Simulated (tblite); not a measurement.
**C2H13B2NSi2: geometry relaxation (part 1 of 2)**

The run: geometry relaxation of C2H13B2NSi2. Method and program: GFN2-xTB geometry optimisation, gas phase (tblite 0.8.0).

It belongs to a series of runs on one base structure; here: BH inserted into a Si-C bond.

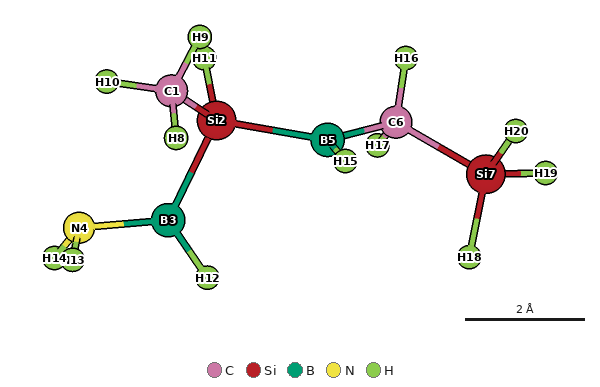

The starting structure (ball-and-stick view, seen at a tilt; atoms are numbered from 1 in the order of the input).

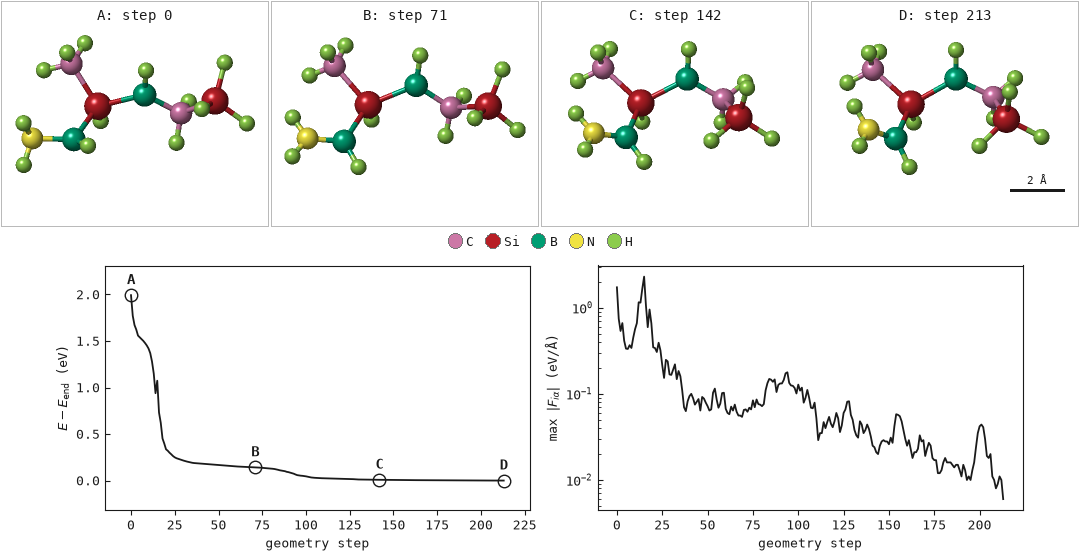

Frames of the relaxation (ball-and-stick view, seen at a tilt) above the curves, on which the letters mark them (steps are counted from 0).

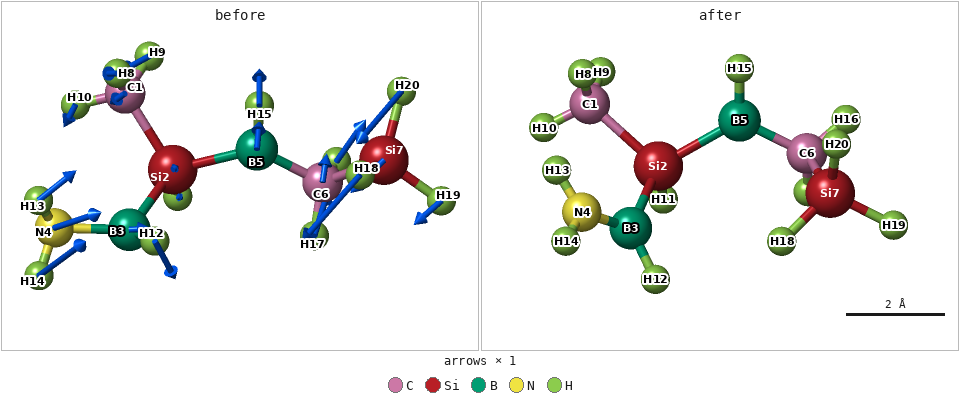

Before (left) and after (right) the relaxation, at one scale (ball-and-stick view, seen at a tilt). The blue arrows give the displacements, at true length. The largest move after the best rigid fit is that of H14, 2.03 Å. Largest moves by element: H 2.03 Å, N 1.44 Å, Si 0.99 Å, B 0.72 Å, C 0.62 Å. Among the contacts that change: B3–N4 1.542 → 1.380 Å, C1–Si2 1.848 → 1.927 Å, C6–Si7 1.873 → 1.913 Å, Si2–B5 1.932 → 1.967 Å. Among the angles that change: B3–N4–H14 106.2° → 124.6°, B3–N4–H13 108.3° → 123.3°, C1–Si2–H11 110.4° → 102.4°. The energy falls by 1.993 eV in 213 geometry steps. The largest force component goes from 1.7 to 0.006 eV/Å. (Atoms are counted from 1 in the order of the input.)

The input and output of the run follow.

Input file:
```
{"job": {"kind": "relax", "xc": "GFN2-xTB", "basis": "xTB"}, "charge": 0, "multiplicity": 1}
C     -1.648000    -0.382400    -1.996500
Si    -0.921900    -0.725900    -0.332200
B     -1.928300     0.314700     0.967200
N     -3.444300     0.410800     0.704200
B      0.891000    -0.057900    -0.354900
C      2.095500    -0.721900     0.417500
Si     3.480800     0.539000     0.395200
H     -1.686000     0.706200    -2.232700
H     -1.071700    -0.887700    -2.784100
H     -2.713200    -0.731800    -1.985700
H     -0.978300    -2.170700    -0.034400
H     -1.391900     1.238900     1.458800
H     -3.636600     1.309700     0.255100
H     -3.903000     0.367200     1.634900
H      1.123100     0.854800    -1.077400
H      2.392600    -1.619600    -0.137300
H      1.756900    -0.954700     1.450400
H      3.024600     1.841800     0.867000
H      4.505800     0.075500     1.332900
H      4.047500     0.604700    -0.960700
```

The first line tells a small driver script what to run in tblite; the rest is the geometry in Å.

Command:
```bash
OMP_NUM_THREADS=1 python <driver script> task.json out
```

What the program printed:
```
step      E/eV     max force
  0    -534.94297    2.149
  1    -535.16538    1.236
  2    -535.26425    0.839
  3    -535.31277    0.779
  4    -535.37752    0.435
  5    -535.39621    0.343
  6    -535.41381    0.388
  7    -535.43386    0.411
  8    -535.45696    0.446
  9    -535.48322    0.483
 10    -535.51610    0.585
 11    -535.56665    0.667
 12    -535.65666    1.248
 13    -535.78635    1.443
 14    -535.99693    1.720
 15    -535.86224    2.997
 16    -536.20445    1.091
 17    -536.31506    0.636
 18    -536.48350    1.140
 19    -536.53750    0.746
 20    -536.59930    0.389
 21    -536.61513    0.403
 22    -536.63612    0.339
 23    -536.65328    0.408
 24    -536.67211    0.361
 25    -536.68602    0.238
 26    -536.69563    0.207
 27    -536.70208    0.269
 28    -536.70856    0.245
 29    -536.71487    0.266
 30    -536.72091    0.250
 31    -536.72648    0.213
 32    -536.73162    0.243
 33    -536.73618    0.174
 34    -536.74070    0.184
 35    -536.74462    0.162
 36    -536.74735    0.112
 37    -536.74880    0.077
 38    -536.74979    0.072
 39    -536.75100    0.083
 40    -536.75254    0.103
 41    -536.75418    0.102
 42    -536.75565    0.094
 43    -536.75696    0.087
 44    -536.75831    0.082
 45    -536.75976    0.093
 46    -536.76116    0.079
 47    -536.76252    0.093
 48    -536.76396    0.088
 49    -536.76545    0.096
 50    -536.76680    0.074
 51    -536.76803    0.071
 52    -536.76938    0.087
 53    -536.77112    0.106
 54    -536.77310    0.116
 55    -536.77484    0.103
 56    -536.77634    0.084
 57    -536.77794    0.082
 58    -536.77982    0.113
 59    -536.78186    0.113
 60    -536.78357    0.073
 61    -536.78477    0.063
 62    -536.78566    0.082
 63    -536.78662    0.100
 64    -536.78772    0.091
 65    -536.78882    0.081
 66    -536.78976    0.065
 67    -536.79054    0.060
 68    -536.79128    0.071
 69    -536.79206    0.070
 70    -536.79290    0.077
 71    -536.79378    0.075
 72    -536.79470    0.087
 73    -536.79575    0.090
 74    -536.79701    0.088
 75    -536.79857    0.090
 76    -536.80029    0.094
 77    -536.80198    0.090
 78    -536.80362    0.083
 79    -536.80533    0.084
 80    -536.80705    0.091
 81    -536.80900    0.092
 82    -536.81142    0.114
 83    -536.81513    0.134
 84    -536.81991    0.167
 85    -536.82512    0.159
 86    -536.82846    0.157
 87    -536.83194    0.182
 88    -536.83505    0.137
 89    -536.84183    0.135
 90    -536.84520    0.133
 91    -536.85081    0.147
 92    -536.85572    0.157
 93    -536.86187    0.196
 94    -536.87031    0.189
 95    -536.87737    0.171
 96    -536.88070    0.135
 97    -536.88312    0.147
 98    -536.88476    0.135
 99    -536.88761    0.116
100    -536.89032    0.173
101    -536.89458    0.142
102    -536.89994    0.121
103    -536.90234    0.092
104    -536.90448    0.116
105    -536.90602    0.117
106    -536.90726    0.119
107    -536.90840    0.070
108    -536.90968    0.082
109    -536.91041    0.095
110    -536.91091    0.066
111    -536.91127    0.035
112    -536.91161    0.036
113    -536.91192    0.053
114    -536.91222    0.052
115    -536.91258    0.051
116    -536.91303    0.050
117    -536.91356    0.058
118    -536.91415    0.053
119    -536.91479    0.060
120    -536.91550    0.068
121    -536.91623    0.065
122    -536.91687    0.058
123    -536.91738    0.045
124    -536.91782    0.050
125    -536.91835    0.072
126    -536.91920    0.086
127    -536.92051    0.102
128    -536.92210    0.112
129    -536.92342    0.081
130    -536.92416    0.053
131    -536.92452    0.045
132    -536.92484    0.042
133    -536.92518    0.038
134    -536.92563    0.050
135    -536.92594    0.052
136    -536.92628    0.041
137    -536.92652    0.050
138    -536.92675    0.053
139    -536.92698    0.044
140    -536.92717    0.034
141    -536.92731    0.030
142    -536.92743    0.027
143    -536.92753    0.024
144    -536.92762    0.021
145    -536.92770    0.029
146    -536.92781    0.033
147    -536.92798    0.033
148    -536.92820    0.043
149    -536.92843    0.041
150    -536.92861    0.031
151    -536.92875    0.033
152    -536.92891    0.035
153    -536.92914    0.046
154    -536.92945    0.070
155    -536.92979    0.084
156    -536.93011    0.077
157    -536.93036    0.053
158    -536.93054    0.038
159    -536.93070    0.032
160    -536.93086    0.032
161    -536.93102    0.029
162    -536.93116    0.025
163    -536.93131    0.024
164    -536.93143    0.024
165    -536.93155    0.027
166    -536.93170    0.031
167    -536.93189    0.035
168    -536.93211    0.029
169    -536.93234    0.032
170    -536.93254    0.026
171    -536.93269    0.031
172    -536.93280    0.029
173    -536.93288    0.029
174    -536.93297    0.018
175    -536.93305    0.022
176    -536.93311    0.021
177    -536.93318    0.015
178    -536.93324    0.013
179    -536.93330    0.016
180    -536.93336    0.022
181    -536.93344    0.021
182    -536.93352    0.017
183    -536.93360    0.020
184    -536.93367    0.018
185    -536.93374    0.017
186    -536.93381    0.014
187    -536.93387    0.015
188    -536.93393    0.016
189    -536.93396    0.016
190    -536.93400    0.015
191    -536.93404    0.018
192    -536.93409    0.013
193    -536.93413    0.012
194    -536.93416    0.012
195    -536.93419    0.011
196    -536.93422    0.016
197    -536.93427    0.017
198    -536.93434    0.029
199    -536.93445    0.041
200    -536.93461    0.049
201    -536.93481    0.047
202    -536.93500    0.041
203    -536.93516    0.032
204    -536.93527    0.026
205    -536.93534    0.024
206    -536.93539    0.027
207    -536.93543    0.013
208    -536.93547    0.012
209    -536.93549    0.011
210    -536.93552    0.012
211    -536.93554    0.011
212    -536.93557    0.011
213    -536.93558    0.008
```

Trajectory as extended XYZ (Å, eV, eV/Å), 11 of the 214 frames kept, from step=0 to step=213:
```
20
Properties=species:S:1:pos:R:3:forces:R:3 step=0 energy=-534.94297
C    -1.6480   -0.3824   -1.9965   -1.4970   0.3750  -1.3790
Si   -0.9219   -0.7259   -0.3322    0.7130  -0.5960   1.5060
B    -1.9283    0.3147    0.9672   -1.7240   0.8120  -0.9930
N    -3.4443    0.4108    0.7042    1.3470  -0.1850   1.1650
B     0.8910   -0.0579   -0.3549    0.2580  -0.0580  -0.5760
C     2.0955   -0.7219    0.4175   -0.7250   0.4370   0.1120
Si    3.4808    0.5390    0.3952    0.8380  -0.0690   0.2180
H    -1.6860    0.7062   -2.2327    0.1240  -0.8110   0.1530
H    -1.0717   -0.8877   -2.7841   -0.4990   0.2130   0.1560
H    -2.7132   -0.7318   -1.9857    0.9600   0.2230  -0.3940
H    -0.9783   -2.1707   -0.0344   -0.0620  -0.2420  -0.1610
H    -1.3919    1.2389    1.4588   -0.1130   0.0040   0.5720
H    -3.6366    1.3097    0.2551   -0.1400  -0.3010   0.4800
H    -3.9030    0.3672    1.6349    0.0910   0.3500  -0.9520
H     1.1231    0.8548   -1.0774    0.0230  -0.0870   0.1310
H     2.3926   -1.6196   -0.1373   -0.1240   0.0300   0.5290
H     1.7569   -0.9547    1.4504    0.4270  -0.3690  -0.6980
H     3.0246    1.8418    0.8670   -0.0400   0.1450  -0.0260
H     4.5058    0.0755    1.3329    0.1890   0.0420   0.0310
H     4.0475    0.6047   -0.9607   -0.0450   0.0870   0.1240
20
Properties=species:S:1:pos:R:3:forces:R:3 step=21 energy=-536.61513
C    -1.7833   -0.4041   -2.1336    0.1700  -0.2230   0.2900
Si   -0.9694   -0.5641   -0.3852   -0.0800   0.0610   0.0020
B    -2.0261    0.4369    0.9554    0.0460  -0.0330   0.3400
N    -3.3700    0.7575    0.8866    0.0740  -0.3100  -0.0590
B     0.9368   -0.0792   -0.4897    0.0430  -0.0330  -0.0450
C     2.1473   -0.6199    0.3737    0.0560   0.0370  -0.0200
Si    3.6567    0.5601    0.4790   -0.0840  -0.0280   0.0980
H    -1.8058    0.6286   -2.4653   -0.0680  -0.0100  -0.0060
H    -1.2336   -0.9784   -2.8708    0.0260   0.0090  -0.0690
H    -2.7937   -0.7983   -2.1106   -0.0800   0.1060  -0.0940
H    -1.2113   -2.0003   -0.0070    0.0740   0.0620  -0.1110
H    -1.5261    0.6430    2.0073   -0.0350   0.0250   0.0200
H    -3.9461    0.6143    0.0697    0.0460   0.0090   0.0900
H    -3.9089    0.9713    1.7131   -0.0060   0.2390  -0.1930
H     1.2076    0.7357   -1.2916    0.1070   0.0600  -0.1360
H     2.5184   -1.5364   -0.1014   -0.0710   0.0820  -0.1010
H     1.8384   -0.9605    1.3668   -0.0040   0.1000  -0.0110
H     3.2546    1.8669    1.0253   -0.0290  -0.0630  -0.1530
H     4.6841    0.0560    1.3936    0.0000  -0.1480   0.0840
H     4.3254    0.6815   -0.8281   -0.1840   0.0560   0.0740
20
Properties=species:S:1:pos:R:3:forces:R:3 step=43 energy=-536.75696
C    -1.7841   -0.4069   -2.0495    0.0100  -0.0310   0.0350
Si   -0.9418   -0.5501   -0.3248    0.0510  -0.0070   0.0180
B    -1.9812    0.3784    1.0763   -0.0750  -0.0420  -0.0140
N    -3.3086    0.7007    0.8777   -0.0290   0.0190  -0.0350
B     0.9323   -0.0236   -0.5810    0.0270   0.0170  -0.0260
C     2.0858   -0.5822    0.3226   -0.0070  -0.0160   0.0080
Si    3.5985    0.5509    0.5261    0.0170   0.0060  -0.0100
H    -1.7991    0.6276   -2.3809   -0.0540   0.0080  -0.0190
H    -1.2261   -0.9736   -2.7882   -0.0200   0.0030  -0.0390
H    -2.8027   -0.7813   -2.0593   -0.0430   0.0190   0.0030
H    -0.9867   -2.0258   -0.0764   -0.0310  -0.0130   0.0370
H    -1.5276    0.6614    2.1270   -0.0110   0.0150  -0.0090
H    -3.8150    0.4941    0.0299    0.0710   0.0110   0.0210
H    -3.8956    1.1604    1.5570    0.0250  -0.0020   0.0180
H     1.2480    0.6698   -1.4777    0.0290  -0.0050  -0.0340
H     2.4436   -1.4821   -0.1888    0.0360   0.0190  -0.0220
H     1.7339   -0.9350    1.2934   -0.0210  -0.0140   0.0320
H     3.2111    1.8673    1.0423   -0.0230  -0.0080   0.0240
H     4.5703   -0.0549    1.4406    0.0080  -0.0200   0.0500
H     4.2400    0.7155   -0.7789    0.0400   0.0420  -0.0390
```

Run time: the GFN2-xTB geometry optimisation behind this (20 atoms in its input) needed 2.9 s on one thread of Arm Neoverse N1, with a peak memory of 0.18 GiB. The host was shared with other jobs, which can slow a run.
